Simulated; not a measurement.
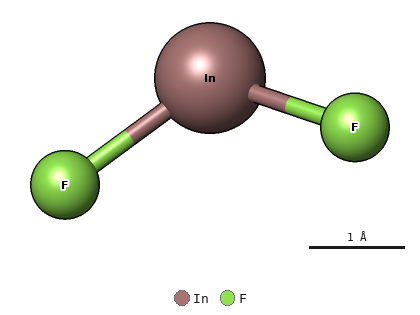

The starting structure (ball-and-stick view, seen at an oblique angle). Sticks mark near contacts. Bond lengths as drawn: F–In 1.92 Å.

**InF$_{2}$: geometry relaxation**

System: InF$_{2}$, multiplicity 2.
Method: wB97X-V/def2-SVP, UKS, core potentials def2-SVP.

The program's output
```
The last accepted step is kept in runs//last_step.txt (removed where the run ends without a failure and the disk answers)
Functional definition: wB97X-V
  name "wB97X-V"
  parameter omega = 0.3/bohr
  parameter cx = 0.167
  parameter cx1 = 0.603
  parameter cx2 = 1.194
  parameter css0 = 0.556
  parameter css1 = -0.257
  parameter cos0 = 1.219
  parameter cos1 = -1.850
  parameter b = 6.0
  parameter c = 0.01
  exchange = spin_sum(e_x_unif_sr(omega)*poly(b97_u_x, 1 - cx, cx1, cx2)) + cx*exact_x_sr(omega) + exact_x_lr(omega)
  correlation = spin_sum(e_c_pw_same_spin*poly(b97_u_same, css0, css1))
      + integral(e_c_pw_opposite_spin*poly(b97_u_opposite, cos0, cos1)) + vv10(b, c)
651 factors; integrals over basis functions are off by at most 1.4e-4 eV
160 factors; integrals over basis functions are off by at most 3.0e-6 eV
mean field evaluation 1: about -10596.3071 eV, gradient 3.5e1 eV
mean field evaluation 2: about -10593.4051 eV, gradient 5.0e1 eV
mean field evaluation 4: about -10601.1087 eV, gradient 5.0e-1 eV
mean field evaluation 8: about -10601.1340 eV, gradient 2.1e-2 eV
mean field evaluation 16: about -10601.1340 eV, gradient 2.9e-5 eV
mean field -10601.13399001 eV, -389.5844884262 hartree, gradient 2.9e-5 eV, S^2 0.754058; 0 other end points of the search recorded, 0 dependent functions left out
the calculation of the forces begins
reference -10601.13398827 eV, -389.5844883624 hartree; 20, 19 occupied and 34, 35 virtual orbitals, 651 factors
relax step   1: F+E_penalty+E_count = -10601.13399001 eV  Δ(F+E_penalty+E_count) = +0.000e0 eV  max|allowed force component| = 1.049e0 eV/Å  Δτ_max = 0.0000 Å  (31 SCF iters, accepted)
these checks for a lower state are left out or cut short: starts, cluster_reference, orbital_swaps, neighbouring_geometries, increment
651 factors; integrals over basis functions are off by at most 1.5e-4 eV
160 factors; integrals over basis functions are off by at most 3.2e-6 eV
mean field -10601.18493611 eV, -389.5863606608 hartree, gradient 1.7e-5 eV, S^2 0.754827; 0 other end points of the search recorded, 0 dependent functions left out
the calculation of the forces begins
reference -10601.18493435 eV, -389.5863605961 hartree; 20, 19 occupied and 34, 35 virtual orbitals, 651 factors
relax step   2: F+E_penalty+E_count = -10601.18493611 eV  Δ(F+E_penalty+E_count) = -5.095e-2 eV  max|allowed force component| = 1.183e-1 eV/Å  Δτ_max = 0.0495 Å  (34 SCF iters, accepted)
these checks for a lower state are left out or cut short: starts, cluster_reference, orbital_swaps, neighbouring_geometries, increment
651 factors; integrals over basis functions are off by at most 1.5e-4 eV
160 factors; integrals over basis functions are off by at most 3.3e-6 eV
mean field evaluation 32: about -10601.1871 eV, gradient 1.4e-4 eV
mean field -10601.18713022 eV, -389.5864412928 hartree, gradient 1.9e-5 eV, S^2 0.755009; 0 other end points of the search recorded, 0 dependent functions left out
the calculation of the forces begins
reference -10601.18712846 eV, -389.5864412282 hartree; 20, 19 occupied and 34, 35 virtual orbitals, 651 factors
relax step   3: F+E_penalty+E_count = -10601.18713022 eV  Δ(F+E_penalty+E_count) = -2.194e-3 eV  max|allowed force component| = 1.983e-2 eV/Å  Δτ_max = 0.0225 Å  (35 SCF iters, accepted)
these checks for a lower state are left out or cut short: starts, cluster_reference, orbital_swaps, neighbouring_geometries, increment
651 factors; integrals over basis functions are off by at most 1.5e-4 eV
160 factors; integrals over basis functions are off by at most 3.3e-6 eV
mean field -10601.18728182 eV, -389.5864468640 hartree, gradient 2.4e-5 eV, S^2 0.755010; 0 other end points of the search recorded, 0 dependent functions left out
the calculation of the forces begins
reference -10601.18728006 eV, -389.5864467995 hartree; 20, 19 occupied and 34, 35 virtual orbitals, 651 factors
relax step   4: F+E_penalty+E_count = -10601.18728182 eV  Δ(F+E_penalty+E_count) = -1.516e-4 eV  max|allowed force component| = 7.130e-3 eV/Å  Δτ_max = 0.0069 Å  (29 SCF iters, accepted)
```

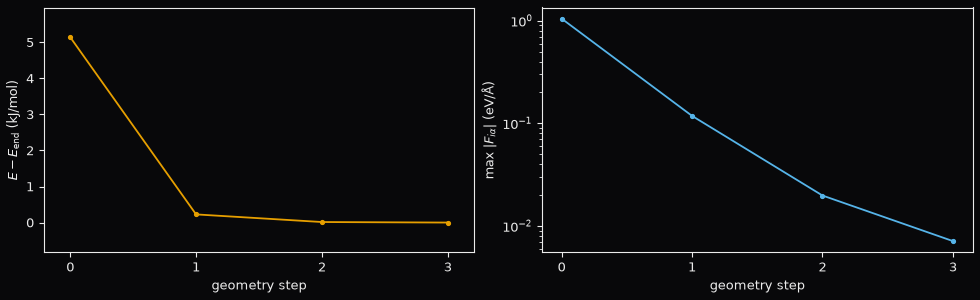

Progress of the relaxation, step by step (the first geometry is step 0 here and step 1 in the log).

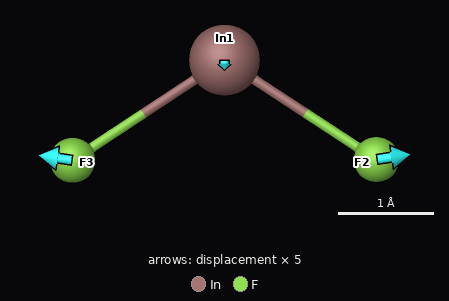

The starting structure with the displacements as teal arrows, magnified 5 times (ball-and-stick view, seen on its broad side). The two geometries are laid on each other by the best rigid fit. The largest moves after the best rigid fit, 0.077 Å, are those of F2 and F3. Largest moves by element: F 0.077 Å, In 0.023 Å. Distances before and after: In1–F2 1.919 → 1.964 Å. Among the angles that change: F2–In1–F3 112.9° → 117.1°. The energy falls by 5.14 kJ/mol in 3 geometry steps. Largest force component: 1 eV/Å at the start, 0.0071 eV/Å at the end. (Atoms are counted from 1 in the order of the input.)

```
651 factors; integrals over basis functions are off by at most 1.5e-4 eV
160 factors; integrals over basis functions are off by at most 3.3e-6 eV
mean field -10601.18728182 eV, -389.5864468640 hartree, gradient 2.4e-5 eV, S^2 0.755010; 1 other end points of the search recorded, 0 dependent functions left out
the calculation of the forces begins
reference -10601.18728006 eV, -389.5864467995 hartree; 20, 19 occupied and 34, 35 virtual orbitals, 651 factors
Total energy: -10601.18728006 eV, -389.5864467995 hartree
Atom 0 at    -0.317563     0.386462    -0.414643 Å, force     0.003036    -0.003718     0.003766 eV/Å
Atom 1 at    -1.915930    -0.217917    -1.383657 Å, force    -0.006185    -0.003412    -0.003325 eV/Å
Atom 2 at     0.260494     2.240356    -0.711200 Å, force     0.003149     0.007130    -0.000441 eV/Å
Dipole moment:     0.320085    -0.391992     0.397027 e Å
```

Trajectory as extended XYZ (Å, eV, eV/Å), 4 frames, from step=1 to step=4
```
3
Properties=species:S:1:pos:R:3:forces:R:3 step=1 energy=-10601.13399
In   -0.3060    0.3723   -0.4003    0.5617  -0.6879   0.6968
F    -1.8721   -0.1548   -1.3755   -0.9051  -0.3611  -0.5413
F     0.2051    2.1914   -0.7337    0.3434   1.0491  -0.1555
3
Properties=species:S:1:pos:R:3:forces:R:3 step=2 energy=-10601.18494
In   -0.3070    0.3736   -0.4016    0.0388  -0.0476   0.0482
F    -1.9037   -0.1917   -1.3848   -0.1031  -0.0708  -0.0500
F     0.2378    2.2271   -0.7231    0.0643   0.1183   0.0018
3
Properties=species:S:1:pos:R:3:forces:R:3 step=3 energy=-10601.18713
In   -0.3141    0.3822   -0.4104   -0.0160   0.0196  -0.0198
F    -1.9141   -0.2118   -1.3847    0.0106  -0.0068   0.0107
F     0.2552    2.2384   -0.7144    0.0054  -0.0128   0.0091
3
Properties=species:S:1:pos:R:3:forces:R:3 step=4 energy=-10601.18728
In   -0.3176    0.3865   -0.4146    0.0030  -0.0037   0.0038
F    -1.9159   -0.2179   -1.3837   -0.0062  -0.0034  -0.0033
F     0.2605    2.2404   -0.7112    0.0031   0.0071  -0.0004
```

This output came from the following input.

The input
```yaml
crystal:
  periodic: [false, false, false]
  atoms:
    - {symbol: In, position_ang: [-0.306000, 0.372300, -0.400300]}
    - {symbol: F, position_ang: [-1.872100, -0.154800, -1.375500]}
    - {symbol: F, position_ang: [0.205100, 2.191400, -0.733700]}
basis:
  gaussian: {orbitals: def2-SVP}
magnetization: {spin_polarized: true, initial_magnetization: 1}
hamiltonian: {xc: {name: wB97X-V}}
relax: {}
```

Launch command:
```bash
dft run molecule.yaml --threads 1 --pin off --max-ram 3480MiB --events-out events.jsonl --progress --plain --runs-dir runs
```

Key numbers

```json
{"quantity": "outcome", "value": "converged"}
{"quantity": "total energy", "value": "−389.586447 hartree"}
{"quantity": "basis functions", "value": "54"}
{"quantity": "largest force", "value": "0.008 eV/Å"}
{"quantity": "⟨S²⟩", "value": "0.755"}
{"quantity": "SCF solution under orbital rotations", "value": "stable"}
{"quantity": "dipole moment", "value": "3.09 D"}
{"quantity": "hardware", "value": "1 thread of Arm Neoverse V2, 24 GiB of memory available, shared host"}
{"quantity": "wall time", "value": "34 s"}
{"quantity": "peak memory", "value": "0.22 GiB"}
```
